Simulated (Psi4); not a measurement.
## AlCl$_{2}$: frequency calculation

- system: AlCl$_{2}$, multiplicity 2, SMILES [Cl][Al][Cl]
- method: B3LYP/def2-TZVP, UKS, dispersion D4 (Psi4 1.11)

The geometry was optimised with B3LYP/def2-TZVP.

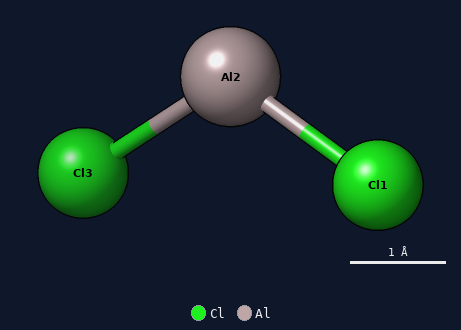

**Figure 1.** The structure (ball-and-stick view, seen at a tilt; atoms are numbered from 1 in the order of the input). Sticks mark near contacts. Bond lengths as drawn: Al–Cl 2.11 Å.

Input (run.py):
```python
import numpy as np
from ase.calculators.psi4 import Psi4
from ase import Atoms
from ase.vibrations import Vibrations

a = Atoms(['Cl', 'Al', 'Cl'], positions=[
    [1.381284, 0.870440, 0.842443],
    [-0.437062, 0.526939, -0.179205],
    [-0.956255, -1.460754, -0.676895],
])
calc = Psi4(atoms=a, method='b3lyp-d4', basis='def2-TZVP', memory='1600MB', num_threads=1, charge=0, multiplicity=2, label='psi4-calc', reference='uks')
a.calc = calc

vib = Vibrations(a, delta=0.01)
vib.run()
vib.summary()
```

Machine: 1 thread of Intel Xeon (Granite Rapids), 192 GiB of memory available, shared host.

Command:
```bash
python run.py
```

Output:
```
gradient() will perform analytic gradient computation.

   => Loading Basis Set <=

    Name: DEF2-TZVP
    Role: ORBITAL
    Keyword: BASIS

   => B3LYP-D4(BJ,EEQ)ATM: Empirical Dispersion <=

        a1 =       0.408680
        a2 =       4.538071
       alp =      16.000000
        s6 =       1.000000
        s8 =       2.029294
        s9 =       1.000000
        ga =       3.000000
        gc =       2.000000
        wf =       6.000000

         ---------------------------------------------------------
                                   SCF
                              UKS Reference
                        1 Threads,   1525 MiB Core
         ---------------------------------------------------------

  ==> Geometry <==

    Molecular point group: c1
    Full point group: C1

    Geometry (in Angstrom), charge = 0, multiplicity = 2:

       Center              X                  Y                   Z               Mass
    ------------   -----------------  -----------------  -----------------  -----------------
         CL           1.349606376752     0.936732081041     0.828993807807    34.968852682000
         AL          -0.468739623248     0.593231081041    -0.192654192193    26.981538530000
         CL          -0.987932623248    -1.394461918959    -0.680344192193    34.968852682000

  Running in c1 symmetry.

  Rotational constants: A =      0.74061  B =      0.07317  C =      0.06659 [cm^-1]
  Rotational constants: A =  22202.89696  B =   2193.61574  C =   1996.37649 [MHz]
  Nuclear repulsion =  152.843528050852285

  Charge       = 0
  Multiplicity = 2
  Electrons    = 47
  Nalpha       = 24
  Nbeta        = 23

  ==> Algorithm <==

  SCF Algorithm Type is DF.
  DIIS enabled.
  MOM disabled.
  Fractional occupation disabled.
  Guess Type is SAD.
  Energy threshold   = 1.00e-08
  Density threshold  = 1.00e-08
  Integral threshold = 1.00e-12

  ==> Primary Basis <==

  Basis Set: DEF2-TZVP
    Blend: DEF2-TZVP
    Number of shells: 39
    Number of basis functions: 111
    Number of Cartesian functions: 126
    Spherical Harmonics?: true
    Max angular momentum: 3

  ==> DFT Potential <==

   => LibXC <=

    Version 7.1.2

   => Composite Functional: B3LYP-D4BJEEQATM <=

    B3LYP-d4bjeeqatm Hyb-GGA Exchange-Correlation Functional

    Deriv               =              1
    GGA                 =           TRUE
    Meta                =          FALSE

    Exchange Hybrid     =           TRUE
    MP2 Hybrid          =          FALSE

   => Exchange Functionals <=

    0.0800   Slater exchange
    0.7200         Becke 88

   => Exact (HF) Exchange <=

    0.2000               HF

   => Correlation Functionals <=

    0.1900   Vosko, Wilk & Nusair (VWN5_RPA)
    0.8100   Lee, Yang & Parr

   => LibXC Density Thresholds  <==

    XC_HYB_GGA_XC_B3LYP:  1.00E-15

   => Molecular Quadrature <=

    Radial Scheme          =       TREUTLER
    Pruning Scheme         =           NONE
    Nuclear Scheme         =       TREUTLER

    Blocking Scheme        =         OCTREE
    BS radius alpha        =              1
    Pruning alpha          =              1
    Radial Points          =             75
    Spherical Points       =            302
    Total Points           =          64154
    Total Blocks           =            571
    Max Points             =            256
    Max Functions          =            102
    Weights Tolerance      =       1.00E-15

   => Loading Basis Set <=

    Name: (DEF2-TZVP AUX)
    Role: JKFIT
    Keyword: DF_BASIS_SCF

  ==> Integral Setup <==

  DFHelper Memory: AOs need 0.037 GiB; user supplied 0.971 GiB.
  SCF_SUBTYPE=INCORE selected. In-core MEM_DF algorithm will be used.
  Using in-core AOs.

  ==> MemDFJK: Density-Fitted J/K Matrices <==

    J tasked:                   Yes
    K tasked:                   Yes
    wK tasked:                   No
    Memory [MiB]:               993
    Algorithm:                 Core
    Schwarz Cutoff:           1E-12
    Mask sparsity (%):       4.7886
    Fitting Condition:        1E-10

   => Auxiliary Basis Set <=

  Basis Set: (DEF2-TZVP AUX)
    Blend: DEF2-UNIVERSAL-JKFIT
    Number of shells: 114
    Number of basis functions: 384
    Number of Cartesian functions: 465
    Spherical Harmonics?: true
    Max angular momentum: 4

  Cached 100.0% of DFT collocation blocks in 0.147 [GiB].

  Minimum eigenvalue in the overlap matrix is 9.6855320069E-03.
  Reciprocal condition number of the overlap matrix is 2.5157219256E-03.
    Using symmetric orthogonalization.

  ==> Pre-Iterations <==

  SCF Guess: Superposition of Atomic Densities via on-the-fly atomic UHF (no occupation information).

   -------------------------
    Irrep   Nso     Nmo
   -------------------------
     A        111     111
   -------------------------
    Total     111     111
   -------------------------

  ==> Iterations <==

                           Total Energy        Delta E     RMS |[F,P]|

   @DF-UKS iter SAD: -1162.71529770196116   -1.16272e+03   0.00000e+00
   @DF-UKS iter   1: -1162.93463025533038   -2.19333e-01   4.72606e-03 DIIS/ADIIS
   @DF-UKS iter   2: -1162.93251066351900    2.11959e-03   4.29663e-03 DIIS/ADIIS
   @DF-UKS iter   3: -1163.01841319308073   -8.59025e-02   6.58493e-04 DIIS/ADIIS
   @DF-UKS iter   4: -1163.02104375119279   -2.63056e-03   1.25722e-04 DIIS/ADIIS
   @DF-UKS iter   5: -1163.02115513668446   -1.11385e-04   4.01652e-05 DIIS
   @DF-UKS iter   6: -1163.02116609960149   -1.09629e-05   7.73641e-06 DIIS
   @DF-UKS iter   7: -1163.02116670067676   -6.01075e-07   2.68930e-06 DIIS
   @DF-UKS iter   8: -1163.02116676038122   -5.97045e-08   8.44147e-07 DIIS
   @DF-UKS iter   9: -1163.02116676742276   -7.04154e-09   9.43398e-08 DIIS
   @DF-UKS iter  10: -1163.02116676763671   -2.13959e-10   1.76088e-08 DIIS
   @DF-UKS iter  11: -1163.02116676764012   -3.41061e-12   4.50268e-09 DIIS
  Energy and wave function converged.

  ==> Post-Iterations <==

   Electrons on quadrature grid:
      Nalpha   =   23.9999984167 ; deviation = -1.583e-06
      Nbeta    =   22.9999984333 ; deviation = -1.567e-06
      Ntotal   =   46.9999968500 ; deviation = -3.150e-06

   @Spin Contamination Metric:   1.592196883E-03
   @S^2 Expected:                7.500000000E-01
   @S^2 Observed:                7.515921969E-01
   @S   Expected:                5.000000000E-01
   @S   Observed:                5.000000000E-01

    Orbital Energies [Eh]
    ---------------------

    Alpha Occupied:

       1A   -101.520851     2A   -101.520612     3A    -56.096358
       4A     -9.454467     5A     -9.454196     6A     -7.213136
       7A     -7.212876     8A     -7.209190     9A     -7.208918
      10A     -7.208691    11A     -7.208421    12A     -4.199735
      13A     -2.754227    14A     -2.751992    15A     -2.749827
      16A     -0.827940    17A     -0.818116    18A     -0.448462
      19A     -0.392472    20A     -0.355446    21A     -0.353171
      22A     -0.338342    23A     -0.331398    24A     -0.238107

    Alpha Virtual:

      25A     -0.074561    26A      0.007324    27A      0.018056
      28A      0.090411    29A      0.129603    30A      0.142323
      31A      0.145699    32A      0.147571    33A      0.156757
      34A      0.171794    35A      0.212160    36A      0.217448
      37A      0.336370    38A      0.341525    39A      0.344727
      40A      0.353756    41A      0.369202    42A      0.371875
      43A      0.408812    44A      0.413749    45A      0.448059
      46A      0.479322    47A      0.501306    48A      0.527138
      49A      0.539251    50A      0.541337    51A      0.541929
      52A      0.632959    53A      0.690830    54A      0.713485
      55A      0.713747    56A      0.758726    57A      0.768277
      58A      0.801694    59A      0.806697    60A      0.897207
      61A      0.946315    62A      0.978118    63A      0.994131
      64A      1.050733    65A      1.082765    66A      1.104823
      67A      1.732110    68A      1.746899    69A      1.749856
      70A      1.759498    71A      1.768361    72A      1.809902
      73A      1.824854    74A      1.862816    75A      1.874236
      76A      1.875271    77A      1.920247    78A      1.930903
      79A      1.987140    80A      2.073860    81A      2.074161
      82A      2.077555    83A      2.080543    84A      2.082344
      85A      2.117974    86A      2.148085    87A      2.162507
      88A      2.200728    89A      2.207473    90A      2.223968
      91A      2.227734    92A      2.230973    93A      2.334717
      94A      2.342683    95A      2.361972    96A      2.373803
      97A      2.543243    98A      2.594987    99A      2.869758
     100A      7.210315   101A      9.083161   102A      9.172692
     103A      9.334859   104A     10.682973   105A     10.683087
     106A     10.698703   107A     10.727419   108A     10.933909
     109A     10.956905   110A     24.675965   111A     24.788206

    Beta Occupied:

       1A   -101.519829     2A   -101.519589     3A    -56.093092
       4A     -9.453529     5A     -9.453257     6A     -7.210480
       7A     -7.210214     8A     -7.208660     9A     -7.208387
      10A     -7.207796    11A     -7.207525    12A     -4.194937
      13A     -2.750931    14A     -2.746870    15A     -2.745412
      16A     -0.822305    17A     -0.812477    18A     -0.436201
      19A     -0.382504    20A     -0.351227    21A     -0.350024
      22A     -0.337141    23A     -0.329109

    Beta Virtual:

      24A     -0.136500    25A     -0.050146    26A      0.019956
      27A      0.033502    28A      0.096784    29A      0.142357
      30A      0.154643    31A      0.156704    32A      0.161977
      33A      0.162435    34A      0.185901    35A      0.220153
      36A      0.230414    37A      0.338235    38A      0.348590
      39A      0.352137    40A      0.358106    41A      0.375737
      42A      0.376075    43A      0.414554    44A      0.415807
      45A      0.455121    46A      0.486073    47A      0.505053
      48A      0.544923    49A      0.548265    50A      0.548807
      51A      0.548856    52A      0.644916    53A      0.708140
      54A      0.725509    55A      0.733309    56A      0.781029
      57A      0.786004    58A      0.818684    59A      0.823677
      60A      0.905363    61A      0.959648    62A      0.992632
      63A      1.001252    64A      1.059361    65A      1.087354
      66A      1.124919    67A      1.733259    68A      1.747846
      69A      1.756535    70A      1.761462    71A      1.771198
      72A      1.824581    73A      1.829693    74A      1.866946
      75A      1.880296    76A      1.880523    77A      1.924469
      78A      1.940121    79A      1.992401    80A      2.074283
      81A      2.074546    82A      2.079005    83A      2.081801
      84A      2.086976    85A      2.122325    86A      2.153991
      87A      2.165611    88A      2.203757    89A      2.208544
      90A      2.226831    91A      2.231101    92A      2.231964
      93A      2.340199    94A      2.346893    95A      2.366326
      96A      2.379071    97A      2.550407    98A      2.600371
      99A      2.875115   100A      7.216599   101A      9.086988
     102A      9.181262   103A      9.337258   104A     10.683700
     105A     10.684491   106A     10.699430   107A     10.728937
     108A     10.937578   109A     10.960504   110A     24.677473
     111A     24.789764

    Final Occupation by Irrep:
              A
    DOCC [    23 ]
    SOCC [     1 ]
    NA   [    24 ]
    NB   [    23 ]

  @DF-UKS Final Energy: -1163.02116676764012

   => Energetics <=

    Nuclear Repulsion Energy =            152.8435280508522851
    One-Electron Energy =               -1913.1902077449683475
    Two-Electron Energy =                 657.9484245070372026
    DFT Exchange-Correlation Energy =     -60.6176649672712031
    Empirical Dispersion Energy =          -0.0052466132899145
    VV10 Nonlocal Energy =                  0.0000000000000000
    Total Energy =                      -1163.0211667676401248

  UHF NO Occupations:
  HONO-2 :   22  A 1.9998204
  HONO-1 :   23  A 1.9995133
  HONO-0 :   24  A 1.0000000
  LUNO+0 :   25  A 0.0004867
  LUNO+1 :   26  A 0.0001796
  LUNO+2 :   27  A 0.0000798
  LUNO+3 :   28  A 0.0000139

Computation Completed

Properties will be evaluated at   0.000000,   0.000000,   0.000000 [a0]

Properties computed using the SCF density matrix

 Multipole Moments:

 ------------------------------------------------------------------------------------
     Multipole            Electronic (a.u.)      Nuclear  (a.u.)        Total (a.u.)
 ------------------------------------------------------------------------------------

 L = 1.  Multiply by 2.5417464519 to convert [e a0] to [Debye]
 Dipole X            :         -0.4779909            0.1036301           -0.3743608
 Dipole Y            :          0.5995477           -0.1311530            0.4683946
 Dipole Z            :         -0.1970157            0.0425925           -0.1544232
 Magnitude           :                                                    0.6191817

 ------------------------------------------------------------------------------------

	total time  =          3 seconds =       0.05 minutes

         ------------------------------------------------------------
                                   SCF GRAD
         ------------------------------------------------------------

  ==> Geometry <==

    Molecular point group: c1
    Full point group: C1

    Geometry (in Angstrom), charge = 0, multiplicity = 2:

       Center              X                  Y                   Z               Mass
    ------------   -----------------  -----------------  -----------------  -----------------
         CL           1.349606376752     0.936732081041     0.828993807807    34.968852682000
         AL          -0.468739623248     0.593231081041    -0.192654192193    26.981538530000
         CL          -0.987932623248    -1.394461918959    -0.680344192193    34.968852682000

  Nuclear repulsion =  152.843528050852285

  ==> Basis Set <==

  Basis Set: DEF2-TZVP
    Blend: DEF2-TZVP
    Number of shells: 39
    Number of basis functions: 111
    Number of Cartesian functions: 126
    Spherical Harmonics?: true
    Max angular momentum: 3

  ==> DFJKGrad: Density-Fitted SCF Gradients <==

    Gradient:                    1
    J tasked:                  Yes
    K tasked:                  Yes
    wK tasked:                  No
    Integrals threads:           1
    Memory [MiB]:             1144
    Schwarz Cutoff:          1E-12
    Fitting Condition:       1E-10

   => Auxiliary Basis Set <=

  Basis Set: (DEF2-TZVP AUX)
    Blend: DEF2-UNIVERSAL-JKFIT
    Number of shells: 114
    Number of basis functions: 384
    Number of Cartesian functions: 465
    Spherical Harmonics?: true
    Max angular momentum: 4

  ==> DFT Potential <==

   => LibXC <=

    Version 7.1.2

   => Composite Functional: B3LYP-D4BJEEQATM <=

    B3LYP-d4bjeeqatm Hyb-GGA Exchange-Correlation Functional

    Deriv               =              1
    GGA                 =           TRUE
    Meta                =          FALSE

    Exchange Hybrid     =           TRUE
    MP2 Hybrid          =          FALSE

   => Exchange Functionals <=

    0.0800   Slater exchange
    0.7200         Becke 88

   => Exact (HF) Exchange <=

    0.2000               HF

   => Correlation Functionals <=

    0.1900   Vosko, Wilk & Nusair (VWN5_RPA)
    0.8100   Lee, Yang & Parr

   => LibXC Density Thresholds  <==

    XC_HYB_GGA_XC_B3LYP:  1.00E-15

   => Molecular Quadrature <=

    Radial Scheme          =       TREUTLER
    Pruning Scheme         =           NONE
    Nuclear Scheme         =       TREUTLER

    Blocking Scheme        =         OCTREE
    BS radius alpha        =              1
    Pruning alpha          =              1
    Radial Points          =             75
    Spherical Points       =            302
    Total Points           =          64154
    Total Blocks           =            571
    Max Points             =            256
    Max Functions          =            102
    Weights Tolerance      =       1.00E-15

  -Total Gradient:
     Atom            X                  Y                   Z
    ------   -----------------  -----------------  -----------------
       1       -0.000097582394    -0.000082969770    -0.000061520445
       2       -0.000305952500    -0.000392587363    -0.000206623425
       3        0.000236301927     0.000680499133     0.000198714828

	total time  =          1 seconds =       0.02 minutes
```

Standard output:
```
Memory set to   1.490 GiB by Python driver.
  Threads set to 1 by Python driver.

  Memory set to   1.490 GiB by Python driver.
  Threads set to 1 by Python driver.
---------------------
  #    meV     cm^-1
---------------------
  0    0.6i      4.7i
  1    0.5i      4.3i
  2    0.5i      4.2i
  3    0.2i      1.7i
  4    0.3       2.5
  5    1.2       9.5
  6   17.5     141.2
  7   55.3     446.1
  8   68.9     555.5
---------------------
Zero-point energy: 0.072 eV
```

Summary:

```tsv
quantity	value
outcome	converged
total energy	−1163.021170 hartree
dispersion energy	−0.005243 hartree
basis functions	111
⟨S²⟩	0.752
dipole moment	1.57 D
wall time	78 s
peak memory	0.68 GiB
```
